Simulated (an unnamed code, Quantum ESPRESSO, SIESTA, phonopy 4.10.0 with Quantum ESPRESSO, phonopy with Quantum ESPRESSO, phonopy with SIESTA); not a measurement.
**RbSrH2I (P4/mmm): what a setting does to phonons from forces**

Wanted: convergence of finite-displacement phonons of RbSrH2I (P4/mmm).

Program: Quantum ESPRESSO 7.5. Level of theory: DFT PBEsol, plane waves, GBRV ultrasoft pseudopotentials (first level). Results are calculated unless marked as measured.

The structure was built from a prototype and need not be the compound's stable phase.

### Step 1. Set-up

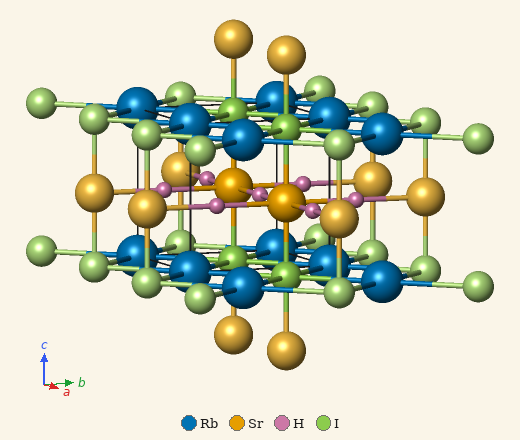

The cell as given, slightly off an axis (rubidium blue, strontium orange, hydrogen pink, iodine green). 2×1×1 cells are drawn. Some periodic images of atoms are drawn too.

As a file:

```cif
data_structure
_symmetry_space_group_name_H-M 'P 1'
_symmetry_Int_Tables_number 1
_cell_length_a 5.5225
_cell_length_b 5.5225
_cell_length_c 5.5225
_cell_angle_alpha 90.000
_cell_angle_beta 90.000
_cell_angle_gamma 90.000
_cell_volume 168.43
loop_
_atom_site_label
_atom_site_type_symbol
_atom_site_fract_x
_atom_site_fract_y
_atom_site_fract_z
_atom_site_occupancy
Rb1 Rb 0.00000 0.00000 0.00000 1
Sr2 Sr 0.50000 0.50000 0.50000 1
H3 H 0.50000 0.00000 0.50000 1
H4 H 0.00000 0.50000 0.50000 1
I5 I 0.50000 0.50000 0.00000 1
```

### Step 2. A first look

A cheap run with smearing and empty bands tells whether the crystal has a gap, which sets the smearing width and the k meshes later on.

This step: DFT PBEsol, scalar-relativistic, plane waves, PAW; PAW set soft_1 (unnamed code).

input.yaml reads:

```yaml
crystal:
  lattice:
    - [5.52253333, 0.0, 0.0]
    - [0.0, 5.52253333, 0.0]
    - [0.0, 0.0, 5.52253333]
  atoms:
    - { symbol: Rb, position: [0.0, 0.0, 0.0] }
    - { symbol: Sr, position: [0.5, 0.5, 0.5] }
    - { symbol: H, position: [0.5, 0.0, 0.5] }
    - { symbol: H, position: [0.0, 0.5, 0.5] }
    - { symbol: I, position: [0.5, 0.5, 0.0] }
kpoints:
  mp_grid: { grid: [4, 4, 4] }
hamiltonian:
  xc: pbesol
  pseudopotentials: { kind: paw, paw: { folder: soft_1 }, xc_functional: pbe }
scf:
  occupations: { method: gaussian, width: 0.1 }
output:
  forces: true
  stress: true
  eigenvalues: true
```

Started as:

```console
$ dft run input.yaml --threads 4 --pin off --max-ram 9216MiB --backend cpu --events-out ev --progress --plain --runs-dir out
```

Numbers of over 12 decimals in the logs are rounded to 6 here.

The log of the run:

```text
Engine: dft, x86_64-unknown-linux-gnu
Pseudopotentials: kind: paw
Pseudopotential: Rb, paw, valence charge 9, recommended cutoff 420 eV (normal), soft_1/Rb.paw
Pseudopotential: Sr, paw, valence charge 10, recommended cutoff 420 eV (normal), soft_1/Sr.paw
Pseudopotential: H, paw, valence charge 1, recommended cutoff 420 eV (normal), soft_1/H.paw
Pseudopotential: I, paw, valence charge 17, recommended cutoff 420 eV (normal), soft_1/I.paw
Functional definition: PBEsol
  exchange = pbesol_x
  correlation = pbesol_c
Crystal: 5 atoms, lattice volume = 168.428 Å³
Basis set: ecut = 420 eV, 3287 PW (Γ), exchange–correlation on 80×80×80 points (8 copies of the dense FFT grid, shifted against one another)
Bands: 24, of which v1, the nominal top of the filled ones, is band 19 counted from 1 (18 counted from 0)
Symmetry: 16 space group operations
Space group: P4/mmm (ITA 123), of the structure as read, at distance tolerance 5.5e-5 Å
[...]
Σ components = -14175.018786   (vs F -14175.018786, Δ=0.00e0)
--- Forces (eV/Å), atoms counted from 1 ---
  atom   1  Rb    -0.00000000    -0.00000000     0.00000000
  atom   2  Sr    -0.00000000     0.00000000     0.00000000
  atom   3  H      0.00000000    -0.00000000     0.00000000
  atom   4  H      0.00000000     0.00000000     0.00000000
  atom   5  I      0.00000000     0.00000000     0.00000000
  max |Σ_I F_I| component: 1.03e-29 eV/Å
--- Stress (GPa, compression-positive) ---
       -3.427886       0.000000       0.000000
        0.000000      -3.427886       0.000000
        0.000000       0.000000      13.039894
  P = ⅓ Tr σ = 2.0614 GPa (20.614 kbar)
--- Band table (eV; the first three rows and the last of 18) ---
  k-point 0: bands = [... 15 lower, 0.3240, 0.8577, 1.1726, 2.2659, 6.3428, 6.3428, 6.6715, 7.1952]
  k-point 1: bands = [... 15 lower, 0.1982, 0.1982, 1.4249, 2.3397, 5.9698, 6.8421, 6.8421, 6.8760]
  k-point 2: bands = [... 15 lower, 0.0820, 0.0820, 1.6005, 2.4205, 5.3576, 6.4318, 7.3162, 7.3162]
  k-point 17: bands = [... 15 lower, -0.1347, -0.1347, 2.3883, 2.3883, 5.9810, 6.8835, 6.9638, 8.1170]
[key lines of the parts left out:]
SCF converged after 9 iterations
Free energy (F): -14175.018786 eV
Fermi energy:    3.881519 eV
```

The job ended after 2 s (4 threads of Intel Xeon at 2.70GHz, shared host; peak memory 0.49 GiB; 6.4 s of CPU time).

Numbers from this step:

```
pressure          : 2.061 GPa
gap on the k-mesh : 2.140 eV
volume per atom   : 33.69 Å³
```

A gap of 2.1 eV opens on this mesh, so the crystal is taken as an insulator; the start stands at 2.1 GPa.

### Step 3. The level's own cell, Quantum ESPRESSO PBEsol

A level has its own equilibrium cell, which is sought here; levels that aren't relaxed below take the first one's cell. Plane waves with GBRV ultrasoft potentials: the basis doesn't move with the atoms and converges with the cutoff.

This step: DFT PBEsol, plane waves, GBRV ultrasoft pseudopotentials (Quantum ESPRESSO 7.5).

relax.py reads:

```python
import os
import numpy as np
from ase.io import read, write
from ase.calculators.espresso import Espresso, EspressoProfile
from ase.constraints import FixSymmetry
from ase.optimize import BFGS
from ase.filters import FrechetCellFilter

def calculator(label):
    return Espresso(profile=EspressoProfile(command='mpirun -n 4 pw.x -nk 4', pseudo_dir=os.path.abspath('pseudo')), directory=label,
                    pseudopotentials={'Rb': 'Rb.upf', 'Sr': 'Sr.upf', 'H': 'H.upf', 'I': 'I.upf'}, kpts=(4, 4, 4),
                    input_data=dict(ecutwfc=54.0, ecutrho=324.0, occupations='smearing', smearing='gaussian', degauss=0.002, conv_thr=1e-10,
                                    mixing_beta=0.7, electron_maxstep=200, tprnfor=True, tstress=True, disk_io='none'))

atoms = read('POSCAR')
atoms.set_constraint(FixSymmetry(atoms, symprec=1e-3))
atoms.calc = calculator('relax')
opt = BFGS(FrechetCellFilter(atoms), trajectory='relax.traj')
if not opt.run(fmax=0.002, steps=80):
    raise RuntimeError('relaxation not converged')
print('cell', atoms.cell.cellpar().round(4), 'volume per atom', round(atoms.get_volume() / len(atoms), 4))
```

POSCAR reads:

```
Rb Sr H  I 
 1.0000000000000000
     5.5225333299999999    0.0000000000000000    0.0000000000000000
     0.0000000000000000    5.5225333299999999    0.0000000000000000
     0.0000000000000000    0.0000000000000000    5.5225333299999999
 Rb  Sr  H   I  
   1   1   2   1
Direct
  0.0000000000000000  0.0000000000000000  0.0000000000000000
  0.5000000000000000  0.5000000000000000  0.5000000000000000
  0.5000000000000000  0.0000000000000000  0.5000000000000000
  0.0000000000000000  0.5000000000000000  0.5000000000000000
  0.5000000000000000  0.5000000000000000  0.0000000000000000
```

Started as:

```console
$ python relax.py
```

The log of the run:

```text
[banners, grids, parts of the stress and lines that vanish by symmetry left out]
[clock times left out]
Step          Energy          fmax
BFGS:    0    -2595.452218        2.746813
BFGS:    1    -2595.570103        2.508812
BFGS:    2    -2596.044991        1.488426
BFGS:    3    -2596.348880        0.746130
[...]
BFGS:   12    -2596.800930        0.023926
BFGS:   13    -2596.801289        0.000985
cell [ 4.922   4.922   6.5118 90.     90.     90.    ] volume per atom 31.5513
```

Relaxation path:

```
step  energy less that of the first step (eV)  volume (Å³)
   1                                   0.0000       168.43
   2                                  -0.1179       169.06
   3                                  -0.5928       171.99
   4                                  -0.8967       174.56
   5                                  -1.0785       176.70
   6                                  -1.1761       178.27
   7                                  -1.2126       178.78
   8                                  -1.2272       178.35
   9                                  -1.2425       176.88
  10                                  -1.2671       173.24
  11                                  -1.3049       166.51
  12                                  -1.3439       157.65
  13                                  -1.3487       156.79
  14                                  -1.3491       157.76
```

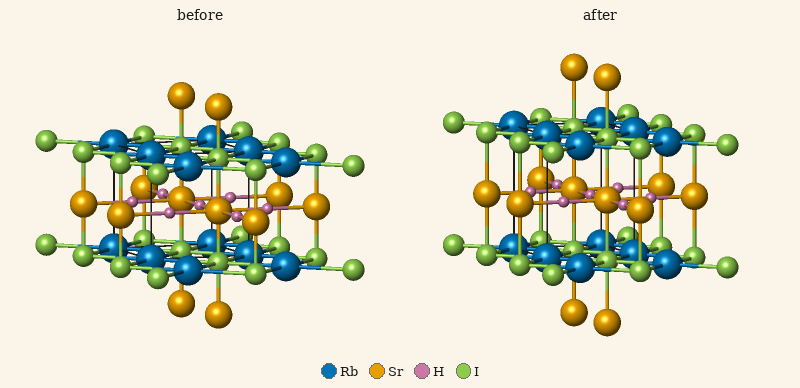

The structure before and after the relaxation, drawn at the same scale.

```csv
cell as run,before,after,change
a (Å),5.523,4.922,-10.9 %
b (Å),5.523,4.922,-10.9 %
c (Å),5.523,6.512,+17.9 %
volume (Å³/atom),33.69,31.55,-6.3 %
```

The relaxed structure:

```
CELL_PARAMETERS angstrom
4.92202 0.00000 0.00000
0.00000 4.92202 0.00000
0.00000 0.00000 6.51179
ATOMIC_POSITIONS crystal
Rb 0.00000 0.00000 0.00000
Sr 0.50000 0.50000 0.50000
H 0.50000 0.00000 0.50000
H 0.00000 0.50000 0.50000
I 0.50000 0.50000 0.00000
```

Numbers from this step:

```yaml
volume_per_atom: 31.55 Å³
```

The cutoff is raised for this step, since the stress converges more slowly than the forces and a low one would shrink the cell.

### Step 4. Forces on displaced atoms, Quantum ESPRESSO PBEsol (own cell)

At the zone centre all cells move alike, so single atoms of the unit cell are moved, by 0.02 Å along the few directions that symmetry leaves unlike. A plane-wave run of another program serves as the yardstick of the series.

forces.py reads:

```python
import os
import numpy as np
from ase.io import read, write
from ase.calculators.espresso import Espresso, EspressoProfile
from glob import glob

def calculator(label):
    return Espresso(profile=EspressoProfile(command='mpirun -n 4 pw.x -nk 4', pseudo_dir=os.path.abspath('pseudo')), directory=label,
                    pseudopotentials={'Rb': 'Rb.upf', 'Sr': 'Sr.upf', 'H': 'H.upf', 'I': 'I.upf'}, kpts=(4, 4, 4),
                    input_data=dict(ecutwfc=40.0, ecutrho=240.0, occupations='smearing', smearing='gaussian', degauss=0.002, conv_thr=1e-10,
                                    mixing_beta=0.7, electron_maxstep=200, tprnfor=True, tstress=False, disk_io='none'))

forces = []
for name in sorted(glob('POSCAR-*')):
    atoms = read(name, format='vasp')
    atoms.calc = calculator(name.replace('POSCAR', 'disp'))
    forces.append(atoms.get_forces())
    print(name, 'energy', round(atoms.get_potential_energy(), 6), 'eV  largest force', round(float(abs(forces[-1]).max()), 5), 'eV/A', flush=True)
np.save('forces.npy', np.array(forces))
```

POSCAR reads:

```
Rb Sr H  I 
 1.0000000000000000
     4.9220199999999998    0.0000000000000000    0.0000000000000000
     0.0000000000000000    4.9220199999999998    0.0000000000000000
     0.0000000000000000    0.0000000000000000    6.5117870999999985
 Rb  Sr  H   I  
   1   1   2   1
Direct
  0.0000000000000000  0.0000000000000000  0.0000000000000000
  0.5000000000000000  0.5000000000000000  0.4999999999999999
  0.5000000000000000  0.0000000000000000  0.4999999999999999
  0.0000000000000000  0.5000000000000000  0.4999999999999999
  0.5000000000000000  0.5000000000000000  0.0000000000000000
```

displace.py reads:

```python
import phonopy
from phonopy.interface.calculator import read_crystal_structure, write_supercells_with_displacements

cell, info = read_crystal_structure('POSCAR', interface_mode='vasp')
ph = phonopy.Phonopy(cell, supercell_matrix=[1, 1, 1], primitive_matrix='P')
ph.generate_displacements(distance=0.02)
write_supercells_with_displacements('vasp', ph.supercell, ph.supercells_with_displacements)
ph.save('phonopy_disp.yaml')
print(len(ph.supercells_with_displacements), 'displaced supercells of', len(ph.supercell), 'atoms')
```

Started as:

```console
$ python displace.py
$ python forces.py
```

The log of the run:

```text
POSCAR-001 energy -2596.800148 eV  largest force 0.02569 eV/A
POSCAR-002 energy -2596.799481 eV  largest force 0.06471 eV/A
POSCAR-003 energy -2596.800045 eV  largest force 0.02997 eV/A
POSCAR-004 energy -2596.799628 eV  largest force 0.05672 eV/A
```

The largest force components lie between 0.026 and 0.065 eV/Å. The forces are taken at 40 Ry, well under the cutoff of the relaxation, so they carry a larger basis error.

### Step 5. From forces to phonons, Quantum ESPRESSO PBEsol (own cell)

Forces over shifts give the constants, symmetry fills in the rest, and the drift of the forces is removed so that the acoustic modes vanish at Γ.

phonons.py reads:

```python
import numpy as np
import phonopy

ph = phonopy.load('phonopy_disp.yaml', produce_fc=False, is_nac=False)
f = np.load('forces.npy')
ph.forces = f - f.mean(axis=1, keepdims=True)
ph.produce_force_constants()
ph.symmetrize_force_constants()
ph.run_qpoints([[0, 0, 0]])
print('THz', np.round(ph.qpoints.frequencies[0], 3))
ph.set_irreps([0, 0, 0], degeneracy_tolerance=0.05)
ph.show_irreps()
```

Started as:

```console
$ python phonons.py
```

The log of the run:

```text
THz [-4.553 -2.721 -0.    -0.     0.     0.65   0.65   3.105  3.105  4.004
  8.597  9.697  9.697 26.725 26.725]

-------------------------------
  Irreducible representations
-------------------------------
q-point: [0. 0. 0.]
Point group: 4/mmm
Point group at q-point: 4/mmm

Original rotation matrices:

     1         2         3         4         5         6
 --------  --------  --------  --------  --------  --------
  1  0  0  -1  0  0   0 -1  0   0  1  0  -1  0  0   1  0  0
  0  1  0   0 -1  0   1  0  0  -1  0  0   0 -1  0   0  1  0
  0  0  1   0  0 -1   0  0  1   0  0 -1   0  0  1   0  0 -1

     7         8         9        10        11        12
 --------  --------  --------  --------  --------  --------
  0  1  0   0 -1  0   1  0  0  -1  0  0   0 -1  0   0  1  0
 -1  0  0   1  0  0   0 -1  0   0  1  0  -1  0  0   1  0  0
  0  0  1   0  0 -1   0  0 -1   0  0  1   0  0 -1   0  0  1

    13        14        15        16
 --------  --------  --------  --------
 -1  0  0   1  0  0   0  1  0   0 -1  0
  0  1  0   0 -1  0   1  0  0  -1  0  0
  0  0 -1   0  0  1   0  0 -1   0  0  1

Transformation matrix:

 1.000  0.000  0.000
 0.000  1.000  0.000
 0.000  0.000  1.000

Rotation matrices after transformation matrix:

     E         i        C4        S4        C2        sgh
 --------  --------  --------  --------  --------  --------
  1  0  0  -1  0  0   0 -1  0   0  1  0  -1  0  0   1  0  0
  0  1  0   0 -1  0   1  0  0  -1  0  0   0 -1  0   0  1  0
  0  0  1   0  0 -1   0  0  1   0  0 -1   0  0  1   0  0 -1

    C4        S4        C2'       sgv      C2''       sgd
 --------  --------  --------  --------  --------  --------
  0  1  0   0 -1  0   1  0  0  -1  0  0   0 -1  0   0  1  0
 -1  0  0   1  0  0   0 -1  0   0  1  0  -1  0  0   1  0  0
  0  0  1   0  0 -1   0  0 -1   0  0  1   0  0 -1   0  0  1

    C2'       sgv      C2''       sgd
 --------  --------  --------  --------
 -1  0  0   1  0  0   0  1  0   0 -1  0
  0  1  0   0 -1  0   1  0  0  -1  0  0
  0  0 -1   0  0  1   0  0 -1   0  0  1

Character table:

  1 (  -4.553): B2u
    ( 1,   0.0) ( 1, 180.0) ( 1, 180.0) ( 1,   0.0) ( 1,   0.0) ( 1, 180.0)
    ( 1, 180.0) ( 1,   0.0) ( 1, 180.0) ( 1,   0.0) ( 1,   0.0) ( 1, 180.0)
    ( 1, 180.0) ( 1,   0.0) ( 1,   0.0) ( 1, 180.0)

  2 (  -2.721): A2u
    ( 1,   0.0) ( 1, 180.0) ( 1,   0.0) ( 1, 180.0) ( 1,   0.0) ( 1, 180.0)
    ( 1,   0.0) ( 1, 180.0) ( 1, 180.0) ( 1,   0.0) ( 1, 180.0) ( 1,   0.0)
    ( 1, 180.0) ( 1,   0.0) ( 1, 180.0) ( 1,   0.0)

  3 (  -0.000): Not found. Try adjusting tolerance value in IRREPS.
    ( 3,   0.0) ( 3, 180.0) ( 1,   0.0) ( 1, 180.0) ( 1, 180.0) ( 1,   0.0)
    ( 1,   0.0) ( 1, 180.0) ( 1, 180.0) ( 1,   0.0) ( 1, 180.0) ( 1,   0.0)
    ( 1, 180.0) ( 1,   0.0) ( 1, 180.0) ( 1,   0.0)

  6 (   0.650): Eu
    ( 2,   0.0) ( 2, 180.0) ( 0,   0.0) ( 0,   0.0) ( 2, 180.0) ( 2,   0.0)
    ( 0,   0.0) ( 0,   0.0) ( 0,   0.0) ( 0,   0.0) ( 0,   0.0) ( 0,   0.0)
    ( 0,   0.0) ( 0,   0.0) ( 0,   0.0) ( 0,   0.0)

  8 (   3.105): Eu
    ( 2,   0.0) ( 2, 180.0) ( 0,   0.0) ( 0,   0.0) ( 2, 180.0) ( 2,   0.0)
    ( 0,   0.0) ( 0,   0.0) ( 0,   0.0) ( 0,   0.0) ( 0,   0.0) ( 0,   0.0)
    ( 0,   0.0) ( 0,   0.0) ( 0,   0.0) ( 0,   0.0)

 10 (   4.004): A2u
    ( 1,   0.0) ( 1, 180.0) ( 1,   0.0) ( 1, 180.0) ( 1,   0.0) ( 1, 180.0)
    ( 1,   0.0) ( 1, 180.0) ( 1, 180.0) ( 1,   0.0) ( 1, 180.0) ( 1,   0.0)
    ( 1, 180.0) ( 1,   0.0) ( 1, 180.0) ( 1,   0.0)

 11 (   8.597): A2u
    ( 1,   0.0) ( 1, 180.0) ( 1,   0.0) ( 1, 180.0) ( 1,   0.0) ( 1, 180.0)
    ( 1,   0.0) ( 1, 180.0) ( 1, 180.0) ( 1,   0.0) ( 1, 180.0) ( 1,   0.0)
    ( 1, 180.0) ( 1,   0.0) ( 1, 180.0) ( 1,   0.0)

 12 (   9.697): Eu
    ( 2,   0.0) ( 2, 180.0) ( 0,   0.0) ( 0,   0.0) ( 2, 180.0) ( 2,   0.0)
    ( 0,   0.0) ( 0,   0.0) ( 0,   0.0) ( 0,   0.0) ( 0,   0.0) ( 0,   0.0)
    ( 0,   0.0) ( 0,   0.0) ( 0,   0.0) ( 0,   0.0)

 14 (  26.725): Eu
    ( 2,   0.0) ( 2, 180.0) ( 0,   0.0) ( 0,   0.0) ( 2, 180.0) ( 2,   0.0)
    ( 0,   0.0) ( 0,   0.0) ( 0,   0.0) ( 0,   0.0) ( 0,   0.0) ( 0,   0.0)
    ( 0,   0.0) ( 0,   0.0) ( 0,   0.0) ( 0,   0.0)
```

Numbers from this step:

* highest optical zone-centre mode (no LO-TO term): 891.5 cm⁻¹
* lowest optical zone-centre mode: -151.9 cm⁻¹

No LO-TO term; unit eigenvectors of the mass-weighted matrix. Modes at Γ, with each element's share of the kinetic energy (negative means imaginary):

```
mode  frequency (cm⁻¹)  Rb %  Sr %  H %  I %
   1            -151.9     0     0  100    0
   2             -90.8    67     8    9   16
   3               0.0    28    29    1   42
   4               0.0    28    29    1   42
   5               0.0    28    29    1   42
   6              21.7    12    67    3   18
   7              21.7    12    67    3   18
   8             103.6    59     0    0   40
   9             103.6    59     0    0   40
  10             133.6     0    59    0   40
  11             286.8     5     3   90    2
  12             323.5     0     3   97    0
  13             323.5     0     3   97    0
  14             891.5     0     1   99    0
  15             891.5     0     1   99    0
```

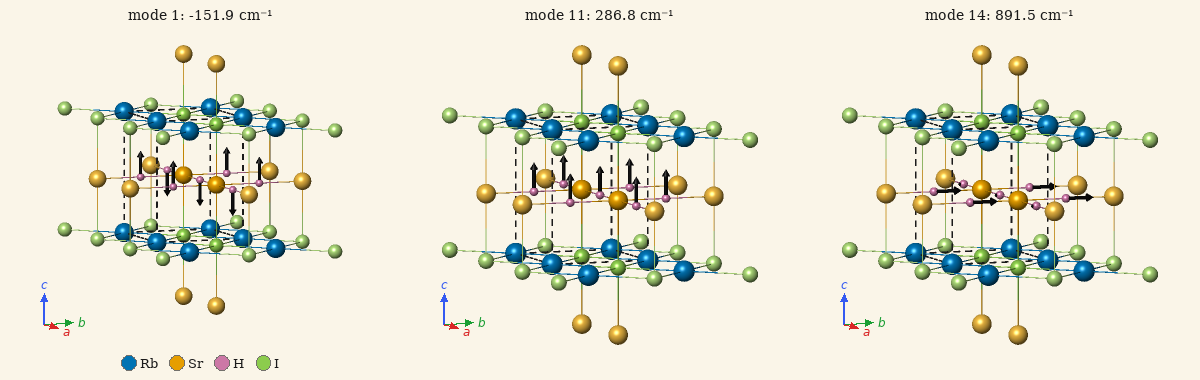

Displacement patterns of modes 1, 11 and 14 at Γ; arrows are exaggerated. 2×1×1 cells are drawn. Some periodic images of atoms are drawn too.

The lowest optical mode at Γ is imaginary, 152i cm⁻¹.

### Step 6. Displaced cells, k mesh 8×8×5

Forces are sums over the zone, so the k mesh is scanned at a fixed cell. Strictly confined atomic orbitals (DZ) keep the basis small; forces then carry an error of the basis and a ripple from the real-space grid.

This step: DFT PBEsol, numerical atomic orbitals (DZ), PseudoDojo norm-conserving pseudopotentials converted to PSML (SIESTA 5.4.2).

forces.py reads:

```python
import os
import numpy as np
from ase.io import read, write
from ase.units import Rydberg
from ase.calculators.siesta import Siesta
from ase.calculators.siesta.parameters import Species
from glob import glob

def calculator(label):
    return Siesta(label='siesta', directory=label, command='mpirun -n 4 siesta < PREFIX.fdf > PREFIX.out', xc='PBEsol', basis_set='DZ',
                  energy_shift=0.002 * Rydberg, mesh_cutoff=800 * Rydberg, spin='non-polarized', pseudo_path=os.path.abspath('pseudo'), symlink_pseudos=True,
                  species=[Species(symbol=e, basis_set='DZ', pseudopotential=e + '.psml') for e in ['Rb', 'Sr', 'H', 'I']],
                  fdf_arguments={'kgrid.MonkhorstPack': ['8 0 0 0.0', '0 8 0 0.0', '0 0 5 0.0'], 'SCF.DM.Tolerance': 1e-6, 'MaxSCFIterations': 200, 'SCF.MustConverge': True,
                                 'ElectronicTemperature': '0.01 eV', 'SCF.Mixer.Weight': 0.2, 'SCF.Mixer.History': 8, 'Diag.ParallelOverK': True,
                                 'Grid.CellSampling': ['0.5 0.5 0.0', '0.5 0.0 0.5', '0.0 0.5 0.5']})

forces = []
for name in sorted(glob('POSCAR-*')):
    atoms = read(name, format='vasp')
    atoms.calc = calculator(name.replace('POSCAR', 'disp'))
    forces.append(atoms.get_forces())
    print(name, 'energy', round(atoms.get_potential_energy(), 6), 'eV  largest force', round(float(abs(forces[-1]).max()), 5), 'eV/A', flush=True)
np.save('forces.npy', np.array(forces))
```

POSCAR is that of step 4.

displace.py is that of step 4.

Started as:

```console
$ python displace.py
$ python forces.py
```

The log of the run:

```text
POSCAR-001 energy -2051.620125 eV  largest force 0.03495 eV/A
POSCAR-002 energy -2051.618768 eV  largest force 0.13885 eV/A
POSCAR-003 energy -2051.619949 eV  largest force 0.05559 eV/A
POSCAR-004 energy -2051.619314 eV  largest force 0.09896 eV/A
```

The largest force components lie between 0.035 and 0.14 eV/Å.

(Part 1 of 3 ends here.)

[Host names and launcher messages were left out of these logs when they were recorded.]

[Logs are printed without paths, hosts, clocks, repeated set-up lines and the standing remarks that a program may print on its own settings, such as how far it seeks lower states.]

[Hosts, paths, dates, database ids (printed as entryN), source tags and the programs' standing remarks are cut or masked in the printed files.]
